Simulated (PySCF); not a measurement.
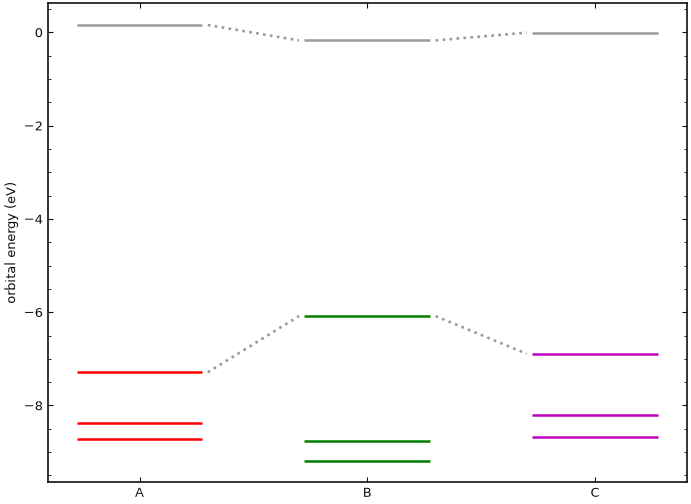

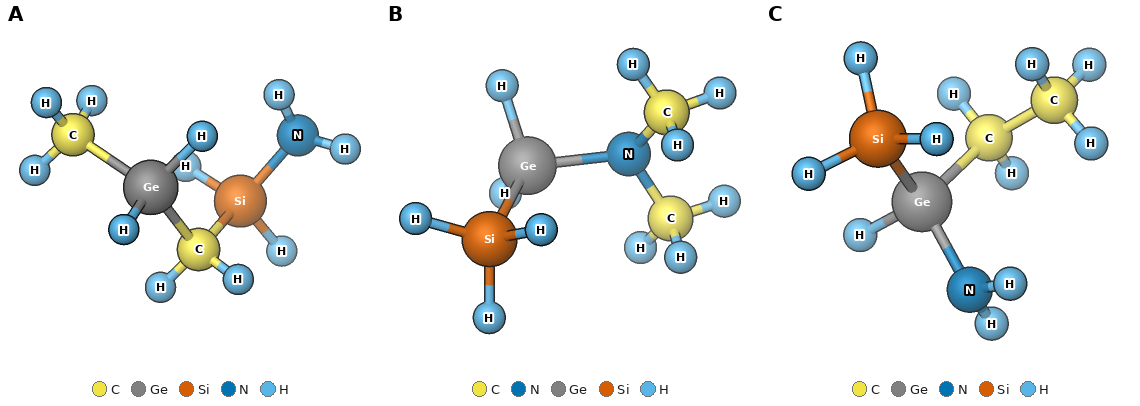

Related molecules: A is C₂H₁₁GeNSi, SMILES [CH3][GeH2][CH2][SiH2]N, singlet; B is C₂H₁₁GeNSi, SMILES C[N](C)[GeH2][SiH3], singlet; C is C₂H₁₁GeNSi, SMILES C[CH2][Ge@@H]([NH2])[SiH3], singlet. Frontier orbital energies, PBE0/def2-SVPD, PySCF, at a GFN2-xTB geometry (no frequency check); drawn are at most three filled levels and, in grey, the LUMO with any level within 0.03 eV of it; dotted lines join the HOMOs and the LUMOs.

### What does the change do to the frontier levels?

From A to B the HOMO rises by 1.21 eV and the LUMO falls by 0.33 eV, so the separation goes from 7.45 to 5.91 eV. From A to C the HOMO rises by 0.40 eV and the LUMO falls by 0.16 eV, so the separation goes from 7.45 to 6.89 eV.

Limits of at least one run: empty levels above zero depend strongly on the basis; one conformer of a flexible molecule; the tight-binding geometry is rougher than a DFT one and adds to the error.

Time and hardware: 3 timed runs behind this (TDDFT PBE0/def2-SVPD; inputs of 16 atoms) took 51 s to 2.1 min of wall time each, on one thread of Intel Xeon at 2.5 GHz or Intel Xeon at 2.7 GHz. The hosts were shared, so the times are rough.
